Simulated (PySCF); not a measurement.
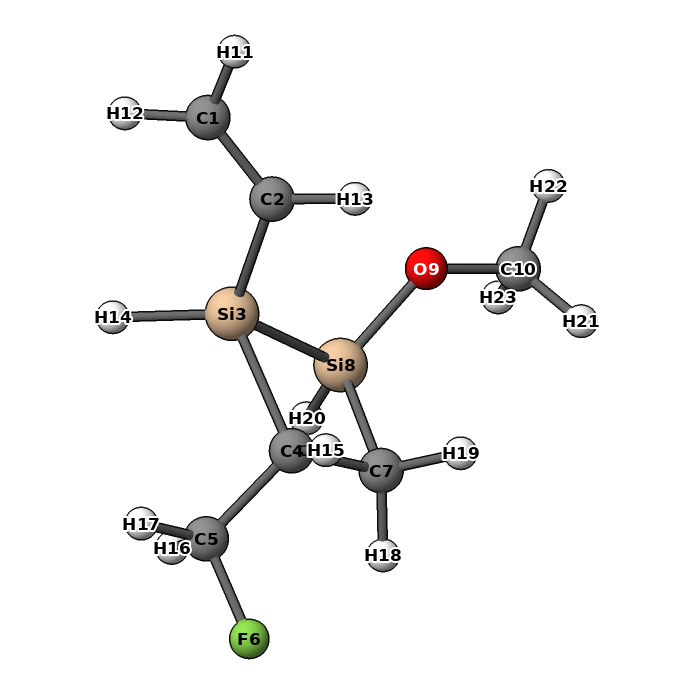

The questions are on isotropic NMR shieldings of the H atoms. The geometry was computed by an optimisation with GFN2-xTB. No frequency run is at hand to confirm it as a minimum. Method: GIAO PBE0/pcSseg-1 NMR shielding, non-relativistic, gas phase (PySCF 2.14.0).

Give the isotropic NMR shieldings of the H atoms atom by atom.

```json
{"atom": "H11", "σ (ppm)": "25.25"}
{"atom": "H12", "σ (ppm)": "25.54"}
{"atom": "H13", "σ (ppm)": "25.03"}
{"atom": "H14", "σ (ppm)": "27.08"}
{"atom": "H15", "σ (ppm)": "29.71"}
{"atom": "H16", "σ (ppm)": "27.52"}
{"atom": "H17", "σ (ppm)": "26.88"}
{"atom": "H18", "σ (ppm)": "29.84"}
{"atom": "H19", "σ (ppm)": "29.85"}
{"atom": "H20", "σ (ppm)": "25.85"}
{"atom": "H21", "σ (ppm)": "27.91"}
{"atom": "H22", "σ (ppm)": "27.67"}
{"atom": "H23", "σ (ppm)": "28.14"}
```

The geometry is semi-empirical. Around Si such bond lengths and angles can be off by a tenth of an ångström or more and by several degrees, and values that hang on the shape move with them.

Cost: the PBE0/pcSseg-1 NMR shielding run behind this (23 atoms in its input) took 2 min of wall time on one thread of Arm Neoverse N1, with a peak memory of 1.1 GiB. The host was shared, so the time is rough.
